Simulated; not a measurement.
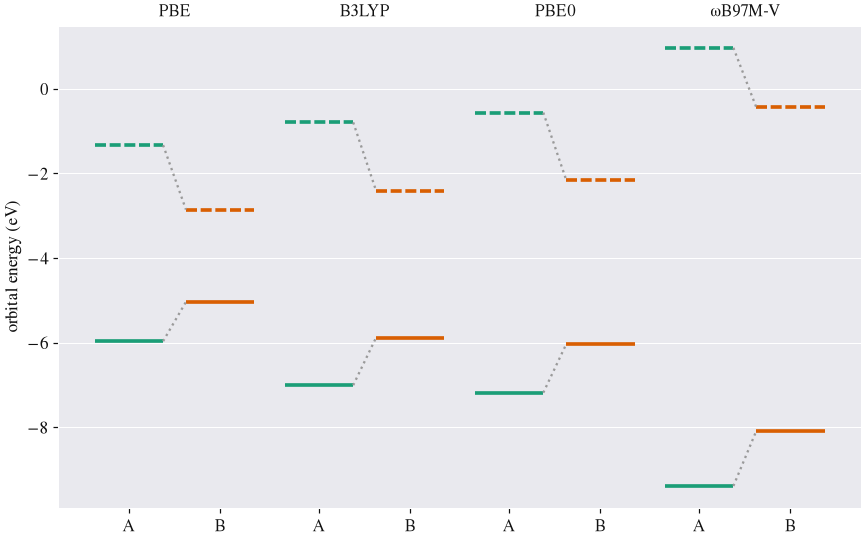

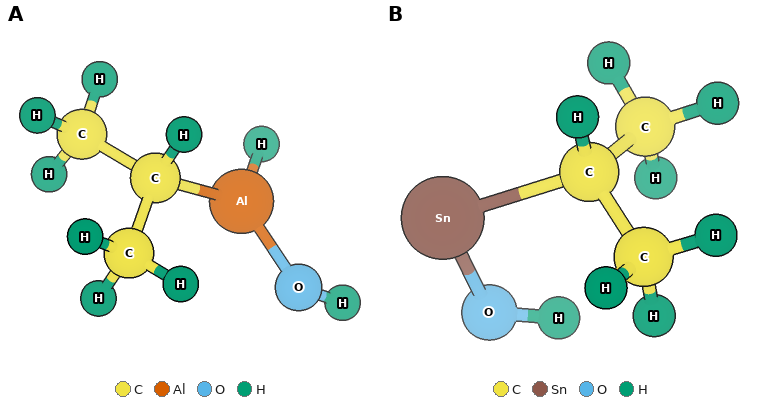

One change: A, C₃H₉AlO (SMILES C[CH](C)[AlH][OH]), becomes B, C₃H₈OSn (SMILES C[CH](C)[Sn][OH]). AlH₂O (bound through Al) on C is replaced by SnHO (bound through Sn). HOMO (solid) and LUMO (dashed) computed in def2-TZVPP at PBE0-D4/def2-TZVP geometries, both minima by their frequencies, gas phase. Empty levels above zero depend strongly on the basis.

**What does the change do to HOMO and LUMO?**

PBE: the HOMO rises by 0.93 eV, the LUMO falls by 1.52 eV, and the separation goes from 4.63 to 2.18 eV. B3LYP: the HOMO rises by 1.12 eV, the LUMO falls by 1.61 eV, and the separation goes from 6.21 to 3.48 eV. PBE0: the HOMO rises by 1.14 eV, the LUMO falls by 1.58 eV, and the separation goes from 6.62 to 3.89 eV. ωB97M-V: the HOMO rises by 1.30 eV, the LUMO falls by 1.40 eV, and the separation goes from 10.36 to 7.66 eV.

**Do the functionals agree on the effect?**

They agree on the direction for both levels; the HOMO shift lies between 0.93 and 1.30 eV and the LUMO shift between −1.61 and −1.40 eV, while the separations themselves differ by up to 5.7 eV between functionals.

Note: core potentials past krypton; spin-orbit coupling is left out, and with Sn it can shift these values; one conformer of each flexible molecule.
